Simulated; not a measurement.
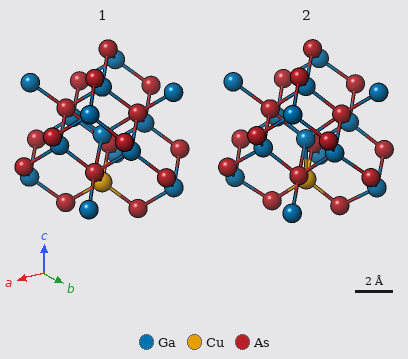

Two geometries of a defect cell of composition Ga32CuAs32, drawn at one scale. One is the start of a relaxation, the other its converged end. A ball-and-stick model of the atoms within 5.0 Å of the atom that moves most (axes of the cell of the calculation (origin shifted)), seen from a free direction.

Method: DFT, PBEsol, PAW, plane waves. Settings: plane-wave cutoff 420 eV; k-point mesh 1 × 1 × 1; mesh shifted by (0.25, 0.25, 0.25); collinear spin; atoms relaxed in a fixed cell; force threshold 0.03 eV/Å; at most 80 steps.

**Which one is relaxed?**

Structure 2 is the relaxed one. After 5 geometry steps the energy has fallen by 1.327 eV per cell of the calculation. Largest force component: 1.3 eV/Å at the start, 0.021 eV/Å at the end. A Ga atom moves most: 0.25 Å roughly along [1 0 −3]. By element the largest moves are Ga 0.25 Å, As 0.20 Å, Cu 0.16 Å. The lattice vectors keep their values. Among the contacts that change: Cu–Ga 2.833 → 2.440 Å, As–Ga 2.403 → 2.537 Å, As–Ga 2.447 → 2.579 Å, As–Ga 2.557 → 2.446 Å. Among the angles between lasting bonds that change: As–Cu–As 109.6° → 122.9°, Ga–As–Cu 69.8° → 59.3°, As–Ga–As 110.6° → 119.3°.

The PBEsol relaxation behind this (65 atoms in its input) needed 7.8 s on one NVIDIA GB200 GPU, with 8 threads of Arm Neoverse V2. Command: `dft run in.yaml --threads 8 --pin off --max-ram 118750MiB --runs-dir r --events-out ev --progress --plain --backend cuda --devices 0, --max-vram 170GiB`. The host was shared, so the time is rough. The program was a development build.
